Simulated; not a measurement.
# Cr wire along [100], 3 atoms a period: bands by functional and under strain, part 2 of 4

Aim: is the Cr wire along [100], 3 atoms a period a metal or a semiconductor?

DFT PBE, plane waves, PAW; relaxation of a wire's period (the session's first sound run).

So far: Starting point; The relaxed wire.

## 2. The relaxed wire (continued)

Site moment by atom:

| atom | site moment (μB) |
| --- | --- |
| Cr1 | -2.65 |
| Cr2 | 3.27 |
| Cr3 | 3.27 |

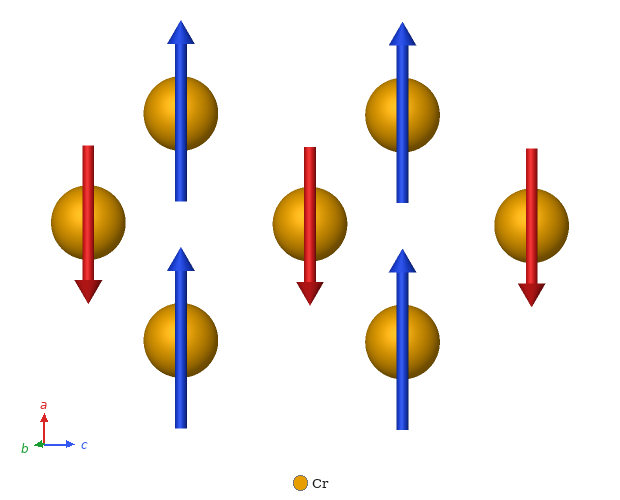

Site moment as arrows, the longest 3.27 μB. Up and down stand for the sign. Arrows give size and sign along the axis of quantisation, drawn up and down the page. The two directions have two colours. 1×1×2 cells are drawn. Some periodic images of atoms are drawn too.

The cell's length comes to 2.874 Å with an absolute moment of 11.48 μB a cell.

## 3. The wire at its relaxed period

This step: DFT PBE, plane waves, PAW; channels and complex bands of a perfect wire.

At the relaxed period the Bloch states of the perfect wire are found at each energy: those that move forward count the open channels, and those that decay describe how a disturbance dies away inside the wire itself. An energy step of 0.035 eV is under the 0.039 eV that the program asks for its thermal average at 300 K.

Contents of input.yaml:

```yaml
crystal:
  lattice:
    - [9.65, 0.0, 0.0]
    - [0.0, 8.225, 0.0]
    - [0.0, 0.0, 2.8744750709]
  atoms:
    - { symbol: Cr, position: [0.5, 0.428319372, 0.0], spin: -2.65 }
    - { symbol: Cr, position: [0.350136228, 0.579153384, 0.5], spin: 3.27 }
    - { symbol: Cr, position: [0.649863772, 0.579153384, 0.5], spin: 3.27 }
magnetization:
  spin_polarized: true
kpoints:
  mp_grid: { grid: [1, 1, 28] }
  band_path: { path: ["Γ", Z], npoints: 50 }
scf:
  occupations: { method: fermi_dirac, width: 0.05 }
hamiltonian:
  xc: pbe
output:
  transmission:
    e_range: [-2, 2]
    de: 0.035
    kmesh: [1, 1]
    reduced_basis: true
    leads: [[0, 0]]
  dos: { e_range: [-5, 4] }
  write_potential: true
  write_density: true
  volumetric_format: npy
  elf: true
```

On the command line:

```sh
> dft run input.yaml --threads 8 --pin off --max-ram 16384MiB --backend cpu --events-out ev --progress --plain --runs-dir out
```

Numbers of over 12 decimals in the logs are rounded to 6 here.

Output:

```text
[...]
Crystal: 3 atoms, lattice volume = 228.151 Å³
Basis set: ecut = 420 eV, 4471 PW (Γ)
Bands: 31, of which v1, the nominal top of the filled ones, is band 21 counted from 1 (20 counted from 0)
Symmetry: 4 space group operations
[...]
k-points: 15 of 28
[...]
Starting moments: Σ|m| = 9.19 μB on 3 of 3 sites
[...]
SCF iter   1: F=—  HF=-10129.451641 eV  |F-HF|=—  |Δ(HF+E_count)|=         —  Δρ=3.39e-2 (↑2.12e-2 ↓3.39e-2)  dr2=9.88e0  dr2_m=2.72e-1  M=4.942 μB ∫|m|=9.125 μB  β_m=0.30  ethr=3.10e-3  ⟨swp⟩=7.5  Hψ=4136  notcnv=0
[...]
SCF iter  13: F=-10126.541604 eV  HF=-10126.541604 eV  |F-HF|=2.64e-9  |Δ(HF+E_count)|=   4.03e-9  Δρ=7.96e-7 (↑7.96e-7 ↓7.64e-7)  dr2=4.24e-9  dr2_m=5.49e-10  M=5.103 μB ∫|m|=11.476 μB  ethr=4.19e-11  ⟨swp⟩=6.7  Hψ=3177  notcnv=0
SCF 1 converged in 13 iterations: F = -10126.541604 eV  dr2 = 4.24e-9
[...]
transmission: 8 of 48 steps passed
transmission: 12 of 48 steps passed
[...]
transmission: 48 of 48 steps passed
WARN: The output density's exchange-correlation potential varies sharply where the density is thin. Do not read a vacuum level from v_tot or v_xc, or from such a field of the output density. On a cell that repeats whose density bears no net charge and no dipole along the vacuum's axis use v_es (v_loc + v_h of the components); under efield.dipole_correction with no amplitude use v_es + v_field, which holds any externa [...]
NSCF: frozen V_eff on 51 k-points
SCF converged after 13 iterations
Magnetization: 5.1026 μB (23.5513 up, 18.4487 down)
Absolute magnetization: 11.4765 μB (∫|ρ↑−ρ↓|, with the PAW one-centre terms)
[...]
Per-site moments (μB) at R_I (Å): [(-2.651637, 0.984503), (3.266569, 0.984503), (3.266569, 0.984503)]
Free energy (F): -10126.541604 eV
[...]
Internal energy: -10126.512304 eV  (E = F + TS)
E sigma→0 (E₀):  -10126.526954 eV
Entropy (-TS):   -0.029300 eV (-9.767 meV/atom)
Fermi energy:    0.200469 eV
[...]
--- Band table (eV; the first three rows and the last of 30) ---
  k-point 0 ↑: bands = [... 17 lower, -1.1722, -0.8892, -0.8304, -0.7985, -0.4109, -0.2182, -0.0194, 0.0782, ... 6 higher]
  k-point 1 ↑: bands = [... 17 lower, -1.1806, -0.9204, -0.8685, -0.7625, -0.4099, -0.3048, -0.0276, 0.1485, ... 6 higher]
  k-point 2 ↑: bands = [... 17 lower, -1.2092, -1.0016, -0.9061, -0.7278, -0.4656, -0.4123, -0.0447, 0.2868, ... 6 higher]
  k-point 14 ↓: bands = [... 17 lower, 0.0982, 0.9854, 1.3913, 1.7076, 1.9314, 2.0113, 2.6207, 2.7083, ... 6 higher]
--- Transmission ---
  basis      : 699 plane waves across, 4 finite elements along
  points     : 1, standing for a mesh of 1 x 1
  filling    : by the input's occupations and mesh, since the crystals that have channels conduct as metals do. If one of these is a semiconductor, that mesh has misplaced its level
  energies   : 115 from -2.000000 to 1.990000 eV about the Fermi level, 0.035000 eV apart; the leads are filled to 0.000000 eV, and channels, transmission and decay are at -0.005000 eV
  crystal 0  : Cr3, at the sites [0, 0], period 2.8745 Å: whole cells are its period
    offset         : up to 0.0000 Å between an atom of the period and one for which it stands
    filled         : 7.5 meV over the level at which it is neutral
    channels       : 3.000000e0 up, 2.000000e0 down
    conductance    : 2.5742e14 S/m² at 300 K; may be off by some 0.0 % by where its bands' edges are placed, 1.8 % from the distance to neutral
```

Wall time 95 s (8 threads of Arm Neoverse V1, shared host); peak memory 1.6 GiB; 10 min of CPU time.

Numbers from this step:

| Quantity | Value |
| --- | --- |
| total moment | 5.103 μB |
| channels at the energy nearest the Fermi level, spin up | 3 |
| channels at the energy nearest the Fermi level, spin down | 2 |
| conductance of the lead as this run defines it | 2.637 G₀ |
| band gap | 0 eV |

Open channels of the lead against energy, zero at the Fermi level:

| energy (eV) | spin up | spin down |
| --- | --- | --- |
| -2.000 | 1 | 3 |
| -1.790 | 0 | 4 |
| -1.615 | 6 | 4 |
| -1.405 | 7 | 3 |
| -1.195 | 5 | 3 |
| -0.985 | 6 | 3 |
| -0.810 | 5 | 1 |
| -0.600 | 3 | 2 |
| -0.390 | 2 | 2 |
| -0.215 | 3 | 2 |
| -0.005 | 3 | 2 |
| 0.205 | 3 | 2 |
| 0.415 | 3 | 2 |
| 0.590 | 3 | 2 |
| 0.800 | 3 | 3 |
| 1.010 | 2 | 2 |
| 1.185 | 2 | 2 |
| 1.395 | 3 | 1 |
| 1.605 | 4 | 4 |
| 1.815 | 4 | 1 |

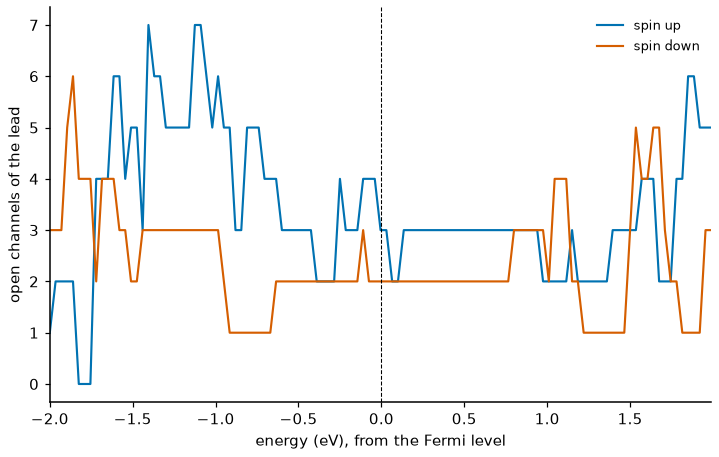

Open channels of the lead against energy.

Spin up; the slowest values at each energy, most degenerate partners merged, listed up to 1.5 1/Å. The Im kz of the slowest decaying states by energy, zero at the Fermi level:

| energy (eV) | decay 1 (Å⁻¹) | decay 2 (Å⁻¹) | decay 3 (Å⁻¹) | decay 4 (Å⁻¹) |
| --- | --- | --- | --- | --- |
| -2.000 | 0.113 | 0.177 | 0.187 | 0.490 |
| -1.510 | 0.0725 | 0.133 | 0.500 | 0.585 |
| -0.985 | 0.131 | 0.154 | 0.490 | 0.617 |
| -0.495 | 0.178 | 0.204 | 0.396 | 0.454 |
| -0.005 | 0.0446 | 0.0979 | 0.280 | 0.536 |
| 0.485 | 0.124 | 0.393 | 0.492 | 0.515 |
| 1.010 | 0.0306 | 0.127 | 0.347 | 0.370 |
| 1.500 | 0.122 | 0.169 | 0.215 | 0.258 |

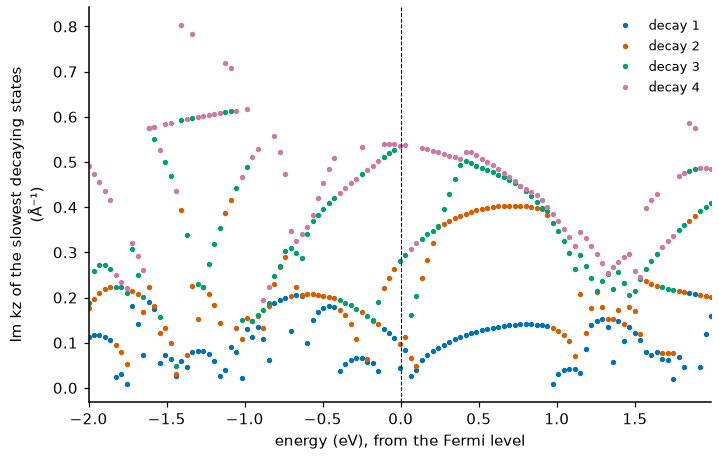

Im kz of the slowest decaying states against energy.

Spin down; the slowest values at each energy, most degenerate partners merged, listed up to 1.5 1/Å. The Im kz of the slowest decaying states by energy, zero at the Fermi level:

| energy (eV) | decay 1 (Å⁻¹) | decay 2 (Å⁻¹) | decay 3 (Å⁻¹) | decay 4 (Å⁻¹) |
| --- | --- | --- | --- | --- |
| -2.000 | 0.0148 | 0.492 | 0.642 | 0.760 |
| -1.510 | 0.115 | 0.212 | 0.307 | 0.501 |
| -0.985 | 0.468 | 0.471 | 0.733 | 0.771 |
| -0.495 | 0.172 | 0.470 | 0.532 | 0.686 |
| -0.005 | 0.0650 | 0.441 | 0.557 | 0.585 |
| 0.485 | 0.118 | 0.374 | 0.446 | 0.545 |
| 1.010 | 0.0245 | 0.197 | 0.408 | 0.425 |
| 1.500 | 0.0567 | 0.0684 | 0.213 | 0.244 |

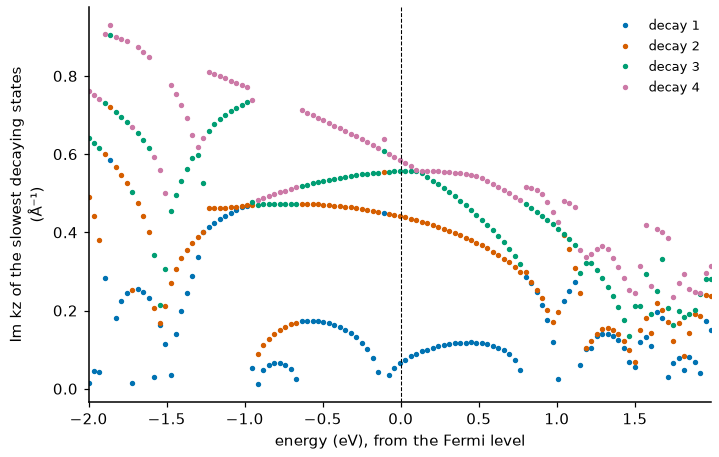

Im kz of the slowest decaying states, plotted against energy.

The electronic bands at the labelled points (eV, zero at the Fermi level):

| point | up 22 | up 23 | up 24 | up 25 | down 17 | down 18 | down 19 | down 20 |
| --- | --- | --- | --- | --- | --- | --- | --- | --- |
| Γ | -0.61 | -0.42 | -0.22 | -0.12 | -0.97 | -0.92 | -0.66 | -0.13 |
| Z | -0.01 | 0.05 | 0.97 | 1.13 | -1.47 | -0.10 | 0.79 | 1.19 |

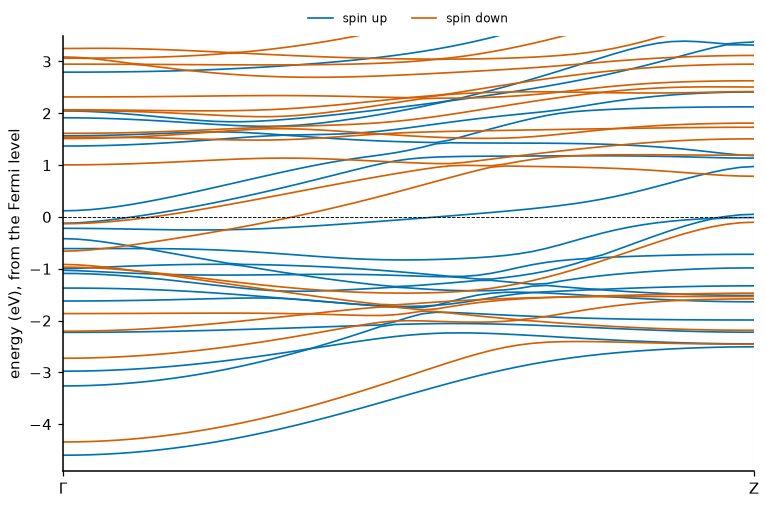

Electronic bands along the path; the two colours are the two spins.

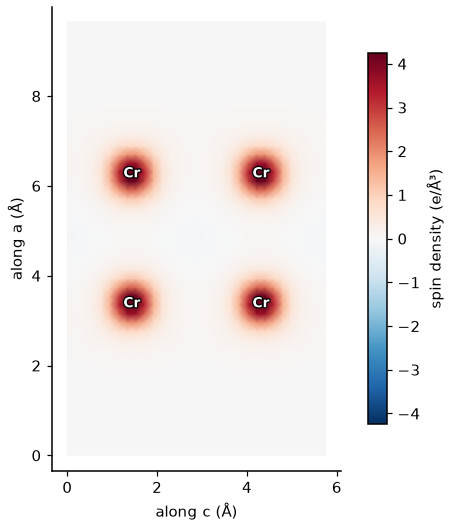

Spin density in the ca plane at fractional y = 0.579, with atoms of Cr within 0.2 Å of it.

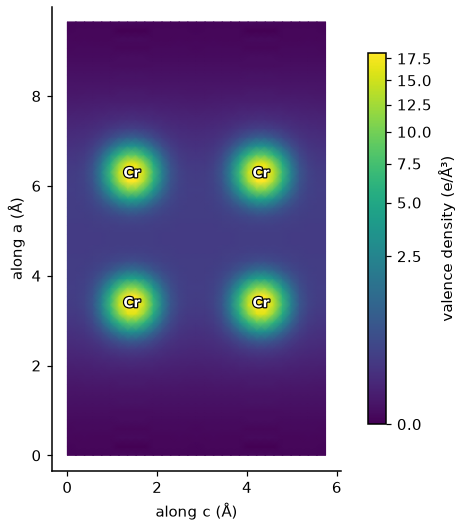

Valence density in the ca plane at fractional y = 0.579, with atoms of Cr within 0.2 Å of it. It is the smooth field of the valence electrons, not physical close to the nuclei. The colour scale is stretched toward low values.

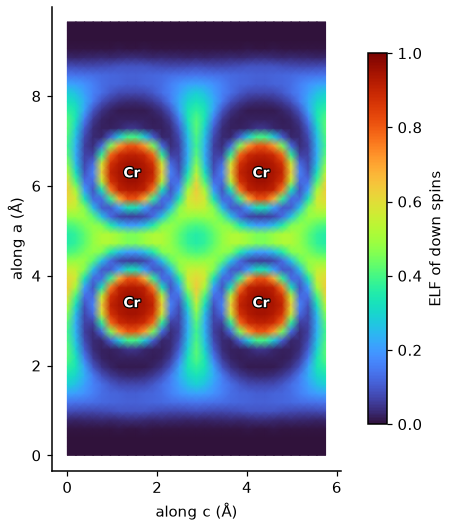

ELF of down spins in the ca plane at fractional y = 0.579, with atoms of Cr within 0.2 Å of it. It is the smooth field of the valence electrons, not physical close to the nuclei.

By hand: the program gives 2.5742 × 10^14 S/m² over the cell's cross-section of 79.37 Å² = 7.937 × 10^-19 m², so one cell conducts 2.043 × 10^-4 S. Divided by G0 = 2e²/h = 7.748 × 10^-5 S this is 2.64 G0, a resistance of 4.89 kΩ.

At the computed energy nearest the Fermi level there are 3 spin-up and 2 spin-down channels, and the thermal average gives 2.64 G₀.

## 4. Levels at the same atoms, level LDA, cutoff 420 eV

This step: DFT LDA, plane waves, PAW; bands of a perfect wire at the PBE geometry.

The atoms stay at the PBE geometry and the functional changes. At fixed atoms LDA and the gradient-corrected functionals usually give like bands; this run checks that. Against the first PBE run of this kind, the mesh along the wire has 21 points against 28.

input.yaml, the sections that differ from step 3:

```yaml
kpoints:
  mp_grid: { grid: [1, 1, 21] }
  band_path: { path: ["Γ", Z], npoints: 50 }
hamiltonian:
  xc: lda
# crystal, magnetization, scf: as in step 3
# output: removed
```

Output:

```text
[...]
Crystal: 3 atoms, lattice volume = 228.151 Å³
Basis set: ecut = 420 eV, 4471 PW (Γ)
Bands: 31, of which v1, the nominal top of the filled ones, is band 21 counted from 1 (20 counted from 0)
Symmetry: 4 space group operations
[...]
k-points: 11 of 21
[...]
Starting moments: Σ|m| = 9.19 μB on 3 of 3 sites
[...]
SCF iter   1: F=—  HF=-9964.045289 eV  |F-HF|=—  |Δ(HF+E_count)|=         —  Δρ=3.74e-2 (↑2.61e-2 ↓3.74e-2)  dr2=1.15e1  dr2_m=4.33e-1  M=4.786 μB ∫|m|=8.280 μB  β_m=0.30  ethr=3.10e-3  ⟨swp⟩=7.5  Hψ=3047  notcnv=0
[...]
SCF iter  12: F=-9960.264780 eV  HF=-9960.264780 eV  |F-HF|=1.62e-8  |Δ(HF+E_count)|=   1.11e-8  Δρ=2.62e-6 (↑1.96e-6 ↓2.62e-6)  dr2=1.83e-8  dr2_m=5.95e-9  M=5.085 μB ∫|m|=10.987 μB  ethr=8.80e-11  ⟨swp⟩=5.5  Hψ=2246  notcnv=0
SCF 1 converged in 12 iterations: F = -9960.264780 eV  dr2 = 1.83e-8
[...]
SCF converged after 12 iterations
Magnetization: 5.0848 μB (23.5424 up, 18.4576 down)
Absolute magnetization: 10.9870 μB (∫|ρ↑−ρ↓|, with the PAW one-centre terms)
[...]
Per-site moments (μB) at R_I (Å): [(-2.479547, 0.984503), (3.181265, 0.984503), (3.181265, 0.984503)]
Free energy (F): -9960.264780 eV
[...]
Internal energy: -9960.233746 eV  (E = F + TS)
E sigma→0 (E₀):  -9960.249263 eV
Entropy (-TS):   -0.031034 eV (-10.345 meV/atom)
Fermi energy:    -0.084086 eV
[...]
--- Band table (eV; the first three rows and the last of 22) ---
  k-point 0 ↑: bands = [... 17 lower, -1.4210, -1.1795, -1.0959, -1.0869, -0.6713, -0.4689, -0.2661, -0.2115, ... 6 higher]
  k-point 1 ↑: bands = [... 17 lower, -1.4451, -1.2316, -1.1507, -1.0255, -0.6696, -0.6097, -0.2812, -0.1019, ... 6 higher]
  k-point 2 ↑: bands = [... 17 lower, -1.5185, -1.3530, -1.1718, -0.9860, -0.8347, -0.6797, -0.3038, 0.0999, ... 6 higher]
  k-point 10 ↓: bands = [... 17 lower, -0.2096, 0.6022, 0.9105, 1.2603, 1.3776, 1.5095, 2.0614, 2.2515, ... 6 higher]
```

It took 7.8 s on 8 threads; peak memory 0.83 GiB.

Numbers from this step:

| Property | Result |
| --- | --- |
| energy at zero smearing | -9960.2493 eV |
| total moment | 5.085 μB |
| absolute moment | 10.99 μB |

The electronic bands at the labelled points (eV, zero at the Fermi level):

| point | up 22 | up 23 | up 24 | up 25 | down 18 | down 19 | down 20 | down 21 |
| --- | --- | --- | --- | --- | --- | --- | --- | --- |
| Γ | -0.59 | -0.38 | -0.18 | -0.13 | -0.86 | -0.69 | -0.13 | 0.79 |
| Z | -0.02 | 0.05 | 0.89 | 0.94 | -0.07 | 0.67 | 0.99 | 1.35 |

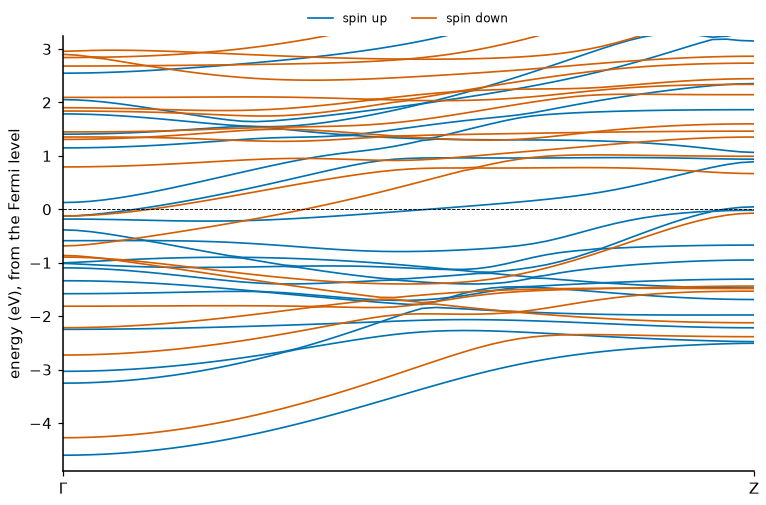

Electronic bands along the path; the two colours are the two spins.

Site moment by atom:

| atom | site moment (μB) |
| --- | --- |
| Cr1 | -2.48 |
| Cr2 | 3.18 |
| Cr3 | 3.18 |

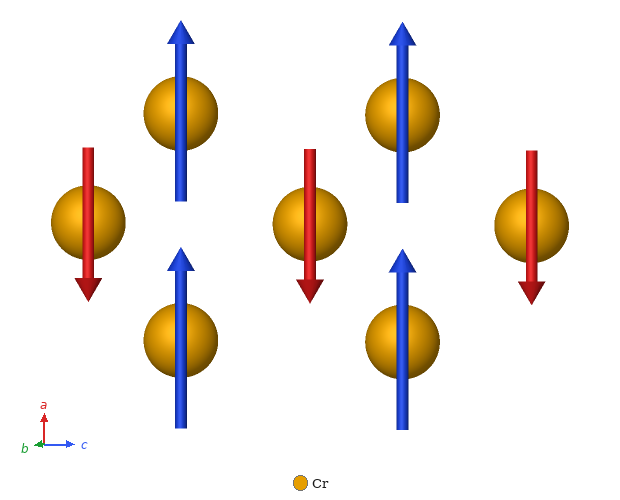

Site moment as arrows, the longest 3.18 μB. Up and down stand for the sign. Arrows give size and sign along the axis of quantisation, drawn up and down the page. The two directions have two colours. 1×1×2 cells are drawn. Some periodic images of atoms are drawn too.

Bands cross the Fermi level, as under PBE at the relaxed period, with an absolute moment of 10.99 μB a cell.

## 5. Levels at the same atoms, level PBEsol, cutoff 420 eV

This step: DFT PBEsol, plane waves, PAW; bands of a perfect wire at the PBE geometry.

The atoms stay at the PBE geometry and the functional changes. At fixed atoms LDA and the gradient-corrected functionals usually give like bands; this run checks that. Against the first PBE run of this kind, the mesh along the wire has 21 points against 28.

Edit input.yaml of step 4 so:

```diff
@@ -17,2 +17,2 @@
 hamiltonian:
-  xc: lda
+  xc: pbesol
```

Output:

```text
[...]
Crystal: 3 atoms, lattice volume = 228.151 Å³
Basis set: ecut = 420 eV, 4471 PW (Γ)
Bands: 31, of which v1, the nominal top of the filled ones, is band 21 counted from 1 (20 counted from 0)
Symmetry: 4 space group operations
[...]
k-points: 11 of 21
[...]
Starting moments: Σ|m| = 9.19 μB on 3 of 3 sites
[...]
k-point 0 ↑: bands = [... 17 lower, -1.2436, -0.9602, -0.8994, -0.8688, -0.4965, -0.2807, -0.0788, -0.0064, ... 6 higher]
  k-point 1 ↑: bands = [... 17 lower, -1.2605, -1.0148, -0.9499, -0.8198, -0.4942, -0.4237, -0.0942, 0.1115, ... 6 higher]
  k-point 2 ↑: bands = [... 17 lower, -1.3179, -1.1438, -0.9826, -0.7866, -0.6508, -0.5024, -0.1182, 0.3229, ... 6 higher]
  k-point 10 ↓: bands = [... 17 lower, -0.0252, 0.9276, 1.3141, 1.6392, 1.8553, 1.9529, 2.5507, 2.6638, ... 6 higher]
[key lines of the parts left out:]
SCF converged after 12 iterations
Magnetization: 5.1304 μB (23.5652 up, 18.4348 down)
Free energy (F): -10039.786788 eV
Fermi energy:    0.121354 eV
```

Wall time 7.8 s (8 threads); peak memory 0.83 GiB.

The electronic bands at the labelled points (eV, zero at the Fermi level):

| point | up 22 | up 23 | up 24 | up 25 | down 17 | down 18 | down 19 | down 20 |
| --- | --- | --- | --- | --- | --- | --- | --- | --- |
| Γ | -0.62 | -0.40 | -0.20 | -0.13 | -0.93 | -0.89 | -0.63 | -0.12 |
| Z | -0.02 | 0.03 | 0.95 | 1.12 | -1.45 | -0.09 | 0.78 | 1.19 |

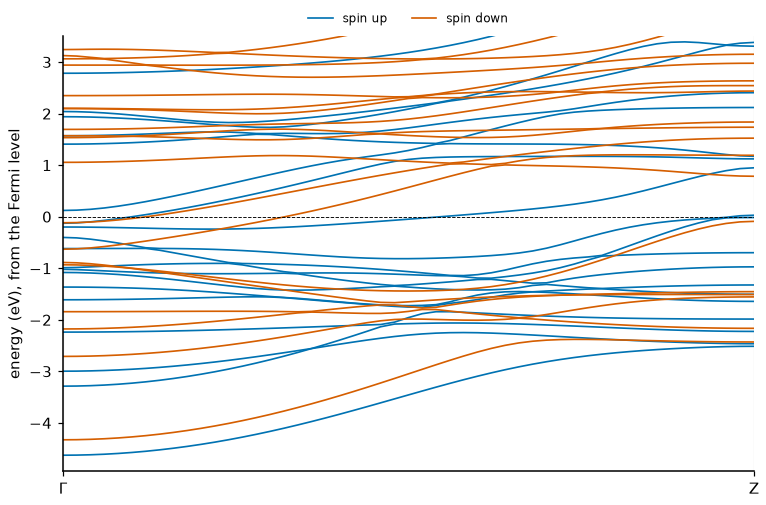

Electronic bands along the path; the two colours are the two spins.

Bands cross the Fermi level, as under PBE at the relaxed period, with an absolute moment of 11.43 μB a cell.

(Continued in part 3 of 4.)

[Logs are printed without paths, hosts, clocks, repeated set-up lines and the standing remarks that a program may print on its own settings, such as how far it seeks lower states.]

[Hosts, paths, dates, database ids (printed as entryN), source tags and the programs' standing remarks are cut or masked in the printed files.]
